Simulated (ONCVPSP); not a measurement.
## Pseudopotential generation, with input and output: Fr

- system: francium (Fr, Z = 87), core [Xe] 4f14 5d10, reference valence 6s2 6p6 7s0.75 7p0.25, valence charge 9.
- method: ONCV potential, PBE, scalar-relativistic, made with ONCVPSP 4.0.1

### The input
```
# ATOM AND REFERENCE CONFIGURATION
# atsym  z   nc   nv     iexc    psfile
  Fr 87.00   13    4        4      upf
#
#   n    l    f
    1    0    2.00
    2    0    2.00
    2    1    6.00
    3    0    2.00
    3    1    6.00
    3    2   10.00
    4    0    2.00
    4    1    6.00
    4    2   10.00
    4    3   14.00
    5    0    2.00
    5    1    6.00
    5    2   10.00
    6    0    2.00
    6    1    6.00
    7    0    0.75
    7    1    0.25
#
# PSEUDOPOTENTIAL AND OPTIMIZATION
# lmax
    2
#
#   l,   rc,      ep,       ncon, nbas, qcut
    0    3.10    0.00    3    6    3.80
    1    3.90    0.00    4    8    4.00
    2    3.10    0.26    4    8    3.50
#
# LOCAL POTENTIAL
# lloc, lpopt,  rc(5),   dvloc0
    2    5    3.10    0.00
#
# VANDERBILT-KLEINMAN-BYLANDER PROJECTORs
# l, nproj, debl
    0    3    0.80
    1    3    0.40
    2    0    2.30
#
# MODEL CORE CHARGE
# icmod, fcfact, rcfact
    3    2.00    1.50
#
# LOG DERIVATIVE ANALYSIS
# epsh1, epsh2, depsh
   -3.00    5.00    0.02
#
# OUTPUT GRID
# rlmax, drl
    6.00    0.01
#
# TEST CONFIGURATIONS
# ncnf
    4
# nvcnf
#   n    l    f
    4
    6    0    2.00
    6    1    6.00
    7    0    1.00
    7    1    0.00
#
    4
    6    0    2.00
    6    1    6.00
    7    0    0.00
    7    1    0.00
#
    4
    6    0    2.00
    6    1    6.00
    7    0    0.50
    7    1    0.00
#
    4
    6    0    1.00
    6    1    6.00
    7    0    1.00
    7    1    0.00
#
```

Launched with:
```bash
oncvpsp.x < Fr.dat > Fr.out
```

### Log (extracts)
```
ONCVPSP  (Optimized Norm-Conservinng Vanderbilt PSeudopotential)
scalar-relativistic version 4.0.1

#   n    l    f        energy (Ha)
    1    0    2.00    -3.7271430E+03
    2    0    2.00    -6.8183682E+02
    2    1    6.00    -5.7607550E+02
    3    0    2.00    -1.6819952E+02
    3    1    6.00    -1.3840730E+02
    3    2   10.00    -1.1040008E+02
    4    0    2.00    -4.0705913E+01
    4    1    6.00    -3.0959552E+01
    4    2   10.00    -2.0423832E+01
    4    3   14.00    -8.9875589E+00
    5    0    2.00    -8.1648257E+00
    5    1    6.00    -5.2894902E+00
    5    2   10.00    -2.1318141E+00
    6    0    2.00    -1.0600487E+00
    6    1    6.00    -4.6254644E-01
    7    0    0.75    -8.7549975E-02
    7    1    0.25    -2.9310104E-02

Reference configufation results
  iterations    25
  all-electron total energy (Ha)   -2.42585852D+04

Begin loop to  construct optimized pseudo wave functions
and semi-local pseudopoentials for all angular momenta

   Wellstate for l =  0  n =  8
     eigenvalue =   0.7125
     asymptotic potential =   1.2125
     half-point radius =  5.6015

Calculating optimized projector #   1

 for l=   0

    Fraction of norm inside rc  0.975642
    Optimizing pswf for qcut=   3.79 a_B^-1,  ecut=   7.20 Ha
    Residual kinetic energy error=  1.79D-06 Ha

    Energy error per electron        Cutoff
         Ha          eV             Ha
         0.01000     0.27211        1.55
         0.00100     0.02721        3.84
         0.00010     0.00272        5.25
         0.00001     0.00027        6.54

Calculating optimized projector #   2

 for l=   0

    Fraction of norm inside rc  0.079948
    Optimizing pswf for qcut=   3.79 a_B^-1,  ecut=   7.20 Ha
    Residual kinetic energy error=  2.21D-06 Ha

    Energy error per electron        Cutoff
         Ha          eV             Ha
         0.01000     0.27211        1.22
         0.00100     0.02721        3.42
         0.00010     0.00272        5.27
         0.00001     0.00027        6.69

Calculating optimized projector #   3

 for l=   0

    Fraction of norm inside rc  0.254002
    Optimizing pswf for qcut=   3.79 a_B^-1,  ecut=   7.20 Ha
    Residual kinetic energy error=  6.44D-05 Ha

    Energy error per electron        Cutoff
         Ha          eV             Ha
         0.01000     0.27211        3.39
         0.00100     0.02721        5.48
         0.00010     0.00272        7.09
         0.00001     0.00027       11.19

   Wellstate for l =  1  n =  8
     eigenvalue =   0.3707
     asymptotic potential =   0.8707
     half-point radius =  8.9130

Calculating optimized projector #   1

 for l=   1

    Fraction of norm inside rc  0.962272
    Optimizing pswf for qcut=   4.00 a_B^-1,  ecut=   7.99 Ha
    Residual kinetic energy error=  1.35D-09 Ha

    Energy error per electron        Cutoff
         Ha          eV             Ha
         0.01000     0.27211        2.45
         0.00100     0.02721        3.45
         0.00010     0.00272        4.34
         0.00001     0.00027        5.06

Calculating optimized projector #   2

 for l=   1

    Fraction of norm inside rc  0.033967
    Optimizing pswf for qcut=   4.00 a_B^-1,  ecut=   7.99 Ha
    Residual kinetic energy error=  8.94D-08 Ha

    Energy error per electron        Cutoff
         Ha          eV             Ha
         0.01000     0.27211        1.21
         0.00100     0.02721        2.24
         0.00010     0.00272        3.18
         0.00001     0.00027        3.86

Calculating optimized projector #   3

 for l=   1

    Fraction of norm inside rc  0.218405
    Optimizing pswf for qcut=   4.00 a_B^-1,  ecut=   7.99 Ha
    Residual kinetic energy error=  1.61D-07 Ha

    Energy error per electron        Cutoff
         Ha          eV             Ha
         0.01000     0.27211        2.16
         0.00100     0.02721        3.05
         0.00010     0.00272        3.84
         0.00001     0.00027        5.32

WARNING wellstate: moderately localized bound state found for n= 6 l=  2
WARNING scattering state with energy  0.05000000
WARNING will be used for the first projector

   Wellstate for l =  2  n =  6
     eigenvalue =   0.0500
     asymptotic potential =   0.5500
     half-point radius =  6.2334

Calculating optimized projector #   1

 for l=   2

    Fraction of norm inside rc  0.402220
    Optimizing pswf for qcut=   3.50 a_B^-1,  ecut=   6.12 Ha
    Residual kinetic energy error=  7.18D-06 Ha

    Energy error per electron        Cutoff
         Ha          eV             Ha
         0.01000     0.27211        1.95
         0.00100     0.02721        2.82
         0.00010     0.00272        3.72
         0.00001     0.00027        5.39

Construct Vanderbilt / Kleinmman-Bylander projectors

B matrix Hermiticity error, ll=   0
   1   2    5.3634E-05
   1   3   -1.6475E-04
   2   3    2.5231E-05

  Orthonormal projector coefficients  1.7304E+00 -3.9770E-01  1.3695E-01

B matrix Hermiticity error, ll=   1
   1   2    1.0521E-05
   1   3   -4.4642E-05
   2   3    5.1030E-06

  Orthonormal projector coefficients  6.0280E-01 -2.6300E-01  7.8871E-02

Model core correction analysis
  based on d2Exc/dn_idn_j

d2excae - all-electron derivatives

   -2.252651D-02   -1.742134D-02   -1.363848D-03   -5.466499D-04
   -1.742121D-02   -1.960757D-02   -3.686698D-03   -7.339351D-04
   -1.363035D-03   -3.683227D-03   -2.818507D-02   -2.080289D-02
   -5.464880D-04   -7.298916D-04   -2.075414D-02   -3.428058D-02

d2excps - pseudofunction derivatives with no core correction

   -3.677511D-02   -2.232108D-02   -2.446155D-03   -7.681013D-04
   -2.232221D-02   -2.152968D-02   -4.083647D-03   -8.368792D-04
   -2.446054D-03   -4.080178D-03   -2.835336D-02   -2.082880D-02
   -7.680107D-04   -8.328433D-04   -2.078001D-02   -3.428716D-02

rms 2nd derivative error    4.012111E-03

rmatch, rhocmatch    1.5369    1.6907

Teter function model core charge with specified parameters

d2excps - pseudofunction derivatives with core correction

   -2.536827D-02   -1.747098D-02   -1.759631D-03   -5.685666D-04
   -1.747101D-02   -1.859442D-02   -3.836443D-03   -7.274567D-04
   -1.758862D-03   -3.832975D-03   -2.823526D-02   -2.081160D-02
   -5.684060D-04   -7.234102D-04   -2.076293D-02   -3.427966D-02

rms 2nd derivative error    7.692876E-04

Pseudoatom total energy  -19.857530

Diagnostic tests using Vanderbilt-Kleinman-Bylander pseudopotentials
  1 or more projectors used as specified by nproj input data

   l    rcore       rmatch      e in        delta e   norm test  slope test

   0   3.1131081   3.2076288  -1.0600487   0.0000018   1.0001135   1.0001080
   0   3.1131081   3.2076288  -0.0875500   0.0000014   1.0000289   0.9999987
   0   3.1131081   3.2076288   0.7124500   0.0000134   1.0001163   1.0001163

   1   3.9076663   4.0263115  -0.4625464   0.0000001   1.0000586   1.0000575
   1   3.9076663   4.0263115  -0.0293101   0.0000001   1.0000076   1.0000063
   1   3.9076663   4.0263115   0.3706899   0.0000018   1.0000661   1.0000661

   2   3.1131081   3.2076288   0.0500000   0.0000003   1.0000003   1.0000003

 Testing for bound ghosts
   n   l    E NL Schr. Eq   E Basis Diag.   E Cutoff

   1   0       -1.060047       -1.060048     19.73
   2   0       -0.087549       -0.075656     19.73

   2   1       -0.462546       -0.462546     26.03
   3   1       -0.029310       -0.012994     26.03

 Testing for highly-localized positive-energy ghosts
       l    <radius>/rc     E Basis Diag.   E Cutoff

Test configuration 0

   n   l     f        eae           eps        diff
   1   0  2.0000-3727.14301218
   2   0  2.0000 -681.83681878
   2   1  6.0000 -576.07549933
   3   0  2.0000 -168.19952262
   3   1  6.0000 -138.40729998
   3   2 10.0000 -110.40008459
   4   0  2.0000  -40.70591261
   4   1  6.0000  -30.95955235
   4   2 10.0000  -20.42383153
   4   3 14.0000   -8.98755889
   5   0  2.0000   -8.16482575
   5   1  6.0000   -5.28949023
   5   2 10.0000   -2.13181412
   6   0  2.0000   -1.06004869   -1.06004687    1.82D-06
   6   1  6.0000   -0.46254644   -0.46254634    9.24D-08
   7   0  0.7500   -0.08754998   -0.08754857    1.41D-06
   7   1  0.2500   -0.02931010   -0.02930999    1.13D-07

    Total energies and differences
      AE_ref= -2.42585852D+04  AE_tst= -2.42585852D+04  dif=  0.00D+00
      PS_ref= -1.98575295D+01  PS_tst= -1.98575295D+01  dif= -4.90D-13
      PSP excitation error=  4.90D-13

Test configuration 1

   n   l     f        eae           eps        diff
   1   0  2.0000-3727.12866020
   2   0  2.0000 -681.82246251
   2   1  6.0000 -576.06114820
   3   0  2.0000 -168.18515106
   3   1  6.0000 -138.39292918
   3   2 10.0000 -110.38571366
   4   0  2.0000  -40.69153879
   4   1  6.0000  -30.94518012
   4   2 10.0000  -20.40946043
   4   3 14.0000   -8.97318746
   5   0  2.0000   -8.15046751
   5   1  6.0000   -5.27514736
   5   2 10.0000   -2.11750101
   6   0  2.0000   -1.04572810   -1.04569450    3.36D-05
   6   1  6.0000   -0.44863360   -0.44867996   -4.64D-05
   7   0  1.0000   -0.07972738   -0.07972272    4.67D-06

    Total energies and differences
      AE_ref= -2.42585852D+04  AE_tst= -2.42585996D+04  dif= -1.44D-02
      PS_ref= -1.98575295D+01  PS_tst= -1.98719617D+01  dif= -1.44D-02
      PSP excitation error= -2.67D-06

Test configuration 2

   n   l     f        eae           eps        diff
   1   0  2.0000-3727.32409134
   2   0  2.0000 -682.01783622
   2   1  6.0000 -576.25650501
   3   0  2.0000 -168.38054762
   3   1  6.0000 -138.58832229
   3   2 10.0000 -110.58110836
   4   0  2.0000  -40.88690573
   4   1  6.0000  -31.14053488
   4   2 10.0000  -20.60480503
   4   3 14.0000   -9.16852902
   5   0  2.0000   -8.34564629
   5   1  6.0000   -5.47022407
   5   2 10.0000   -2.31235274
   6   0  2.0000   -1.23991364   -1.24015276   -2.39D-04
   6   1  6.0000   -0.63997185   -0.63987661    9.52D-05

    Total energies and differences
      AE_ref= -2.42585852D+04  AE_tst= -2.42584513D+04  dif=  1.34D-01
      PS_ref= -1.98575295D+01  PS_tst= -1.97236574D+01  dif=  1.34D-01
      PSP excitation error= -1.76D-05

Test configuration 3

   n   l     f        eae           eps        diff
   1   0  2.0000-3727.22023978
   2   0  2.0000 -681.91402233
   2   1  6.0000 -576.15270152
   3   0  2.0000 -168.27672063
   3   1  6.0000 -138.48449747
   3   2 10.0000 -110.47728251
   4   0  2.0000  -40.78309841
   4   1  6.0000  -31.03673531
   4   2 10.0000  -20.50101194
   4   3 14.0000   -9.06473795
   5   0  2.0000   -8.24195977
   5   1  6.0000   -5.36660207
   5   2 10.0000   -2.20887286
   6   0  2.0000   -1.13689705   -1.13695915   -6.21D-05
   6   1  6.0000   -0.53878084   -0.53876557    1.53D-05
   7   0  0.5000   -0.14720391   -0.14720551   -1.60D-06

    Total energies and differences
      AE_ref= -2.42585852D+04  AE_tst= -2.42585432D+04  dif=  4.19D-02
      PS_ref= -1.98575295D+01  PS_tst= -1.98155940D+01  dif=  4.19D-02
      PSP excitation error= -5.57D-06

Test configuration 4

   n   l     f        eae           eps        diff
   1   0  2.0000-3727.55552944
   2   0  2.0000 -682.24652312
   2   1  6.0000 -576.48512674
   3   0  2.0000 -168.60891491
   3   1  6.0000 -138.81665944
   3   2 10.0000 -110.80939628
   4   0  2.0000  -41.11451776
   4   1  6.0000  -31.36793746
   4   2 10.0000  -20.83198665
   4   3 14.0000   -9.39558930
   5   0  2.0000   -8.56912105
   5   1  6.0000   -5.69197585
   5   2 10.0000   -2.52765260
   6   0  1.0000   -1.41137547   -1.42808670   -1.67D-02
   6   1  6.0000   -0.78066971   -0.78654035   -5.87D-03
   7   0  1.0000   -0.27794790   -0.27861450   -6.67D-04

    Total energies and differences
      AE_ref= -2.42585852D+04  AE_tst= -2.42573756D+04  dif=  1.21D+00
      PS_ref= -1.98575295D+01  PS_tst= -1.86397153D+01  dif=  1.22D+00
      PSP excitation error= -8.20D-03
```

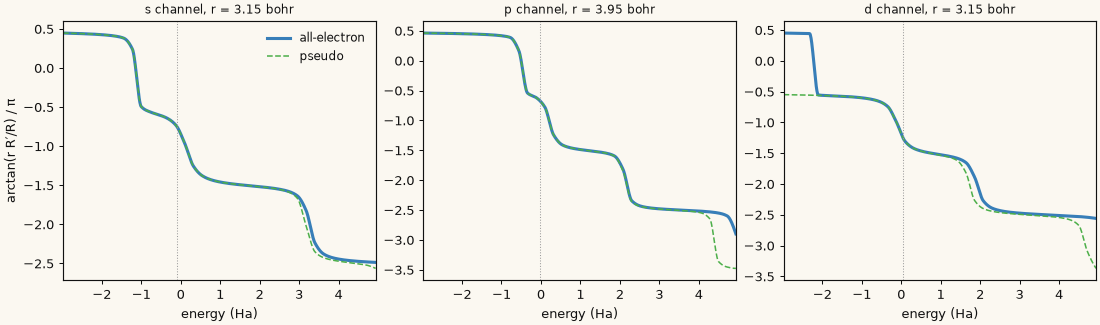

Fig. 1: Unwrapped phase arctan(r R′/R) in units of π against energy, all-electron (solid) and pseudo (dashed); the pseudo phase is matched to the all-electron one at the reference energy. Here R(r) is the radial function. A near-vertical step is a level narrower than the spacing of the points behind the curves. The dotted line marks the reference energy of the channel. Not drawn: f: not judged.

- Range over which the phases agree within 0.05 rad: s: up to about 2.9 Ha; p: up to about 2.0 Ha; d: between about -2.1 and 1.2 Ha.
- Ghost states: Going away from the reference energies, the phases part by more than π/2 in: p at about 4.4 Ha (above its reference energy, pseudo phase lower); d at about 4.7 Ha (above its reference energy, pseudo phase lower); d at about -2.2 Ha (below its reference energy, pseudo phase lower, at the 5d core level, which only the all-electron atom has). Such a step is either a state that only one of the two atoms has or an ordinary level shifted in energy. The separate test gives: no bound ghost flagged; no localised positive-energy state flagged.

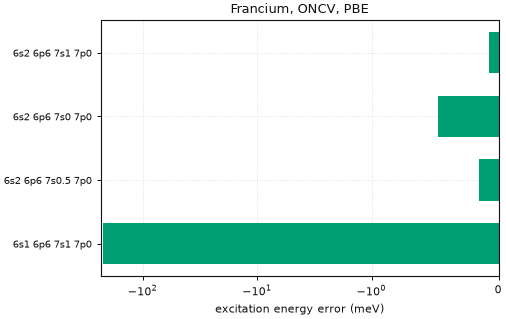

Fig. 2: Errors, all-electron minus pseudo, of the energies of valence configurations relative to the unpolarised reference 6s2 6p6 7s0.75 7p0.25.

- Worst configuration: 6s1 6p6 7s1 7p0 (charge +1): the error is -223 meV on an all-electron energy of +32.92 eV relative to the reference, or 0.68 %.
- Errors in meV: 6s2 6p6 7s1 7p0: -0.1; 6s2 6p6 7s0 7p0: -0.5; 6s2 6p6 7s0.5 7p0: -0.2; 6s1 6p6 7s1 7p0: -223.

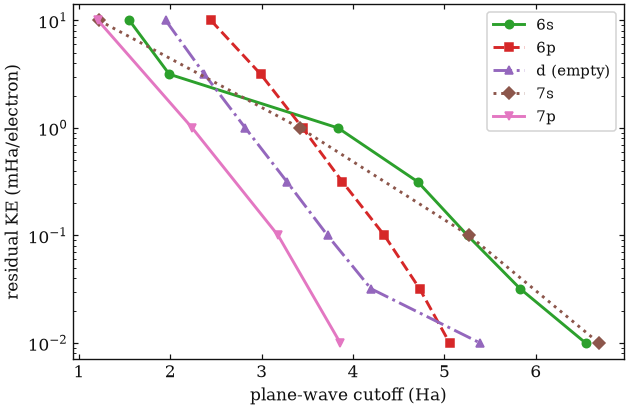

Fig. 3: Residual kinetic energy of the pseudo-waves (the first of each channel, and further valence shells) beyond the plane-wave cutoff, as the generator prints it.

- Cutoffs for 1 mHa per electron: 6s: 3.8 Ha; 6p: 3.4 Ha; 7s: 3.4 Ha; d (empty): 2.8 Ha; 7p: 2.2 Ha.
- Cutoffs for the occupied states: 3.8 Ha for 1 mHa and 5.3 Ha for 0.1 mHa per electron. The first is set by 6s.

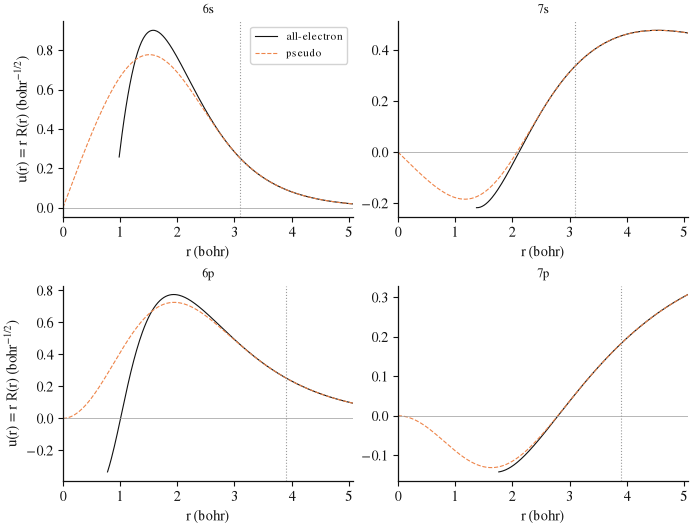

Fig. 4: Pseudo-waves (dashed) against the all-electron radial functions (solid). Dotted lines mark the matching radii. The innermost oscillations of some all-electron curves aren't drawn. Pseudo-waves: 6s has no node; 7s has a node at about 2.1 bohr; 6p has no node; 7p has a node at about 2.8 bohr. A node in 7s and 7p is expected, since a lower shell of the same l is also in the valence and the two must stay orthogonal.

### Results in brief

- outcome: generated
- cutoffs needed: 3.8 Ha and 5.3 Ha (the cutoffs at which the residual kinetic energy of the hardest occupied pseudo-wave falls to 1 and 0.1 mHa per electron)
- ghost test: no bound ghost flagged; no localised positive-energy state flagged
- largest excitation error: -223 meV (all-electron minus pseudo) for 6s1 6p6 7s1 7p0, out of 4 test configurations
- rms error of d²Exc/dni dnj: 4.01 mHa without and 0.77 mHa with the model core
- range over which the phases arctan(r R′/R) at the test radius agree within 0.05 rad (a looser test near the poles than one of phase shifts): s: up to about 2.9 Ha; p: up to about 2.0 Ha; d: between about -2.1 and 1.2 Ha; f: not judged, local potential alone
- hardware: 1 CPU thread, shared host
- wall time: 9.1 s

### Notes

Warnings of the program, in the generation or the tests: wellstate: moderately localized bound state found for n= 6 l= 2.
